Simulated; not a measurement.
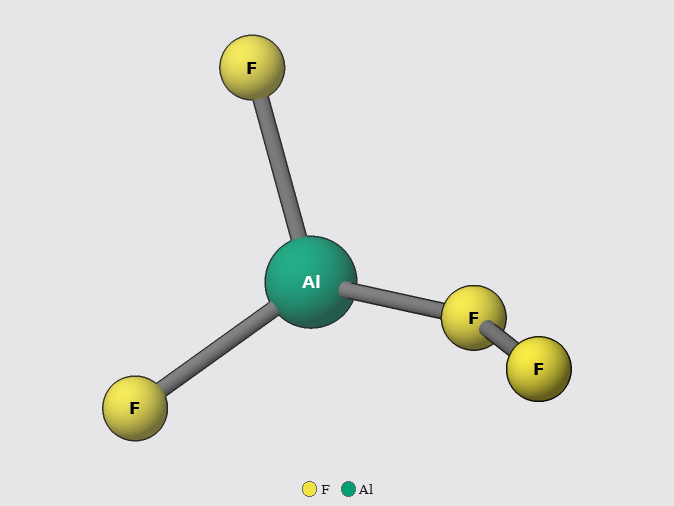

Starting geometry of the run.

The calculation was set up as follows.

```yaml
crystal:
  periodic: [false, false, false]
  atoms:
    - {symbol: F, position_ang: [-0.101492, -0.294048, 1.659994]}
    - {symbol: Al, position_ang: [-0.000003, 0.000002, 0.000002]}
    - {symbol: F, position_ang: [0.154348, -2.656280, -0.965660]}
    - {symbol: F, position_ang: [0.034543, -1.469894, -0.830998]}
    - {symbol: F, position_ang: [1.409943, 0.868127, -0.332795]}
basis:
  gaussian: {orbitals: def2-SVPD}
total_charge: -1
hamiltonian: {xc: pbe, dispersion: d4}
relax: {f_tol: 0.03, max_steps: 250}
```

Command:

```sh
dft run in.yaml --threads 2 --pin off --events-out ev --progress --plain --max-ram 4352MiB
```

Result (its end):

```
969 factors; their error is unknown
mean field -17451.80834130 eV, -641.3421272823 hartree, gradient 5.0e-5 eV, S^2 0.000000; 1 other end points of the search recorded, 0 dependent functions left out
the calculation of the forces begins
reference -17451.80838455 eV, -641.3421288718 hartree; 25, 25 occupied and 91, 91 virtual orbitals, 969 factors
Total energy: -17451.88994721 eV, -641.3451262440 hartree
Atom 0 at    -0.168094    -0.534804     1.562462 Å, force     0.001427    -0.003523    -0.003832 eV/Å
Atom 1 at     0.299465    -0.710578    -0.093897 Å, force     0.000639     0.001689    -0.000685 eV/Å
Atom 2 at     0.893219    -2.313542    -0.360783 Å, force    -0.002354     0.005275     0.003164 eV/Å
Atom 3 at    -1.070157    -0.426863    -1.112141 Å, force     0.005042     0.000186     0.002193 eV/Å
Atom 4 at     1.542905     0.433693    -0.465098 Å, force    -0.004754    -0.003627    -0.000840 eV/Å
Dipole moment:    -0.000021    -0.000326     0.000008 e Å
```

Time and hardware: the calculation behind this (5 atoms in its input) needed 27 s of wall time on 2 threads of AMD EPYC 7R13. The host was shared with other jobs. The program was a development build.
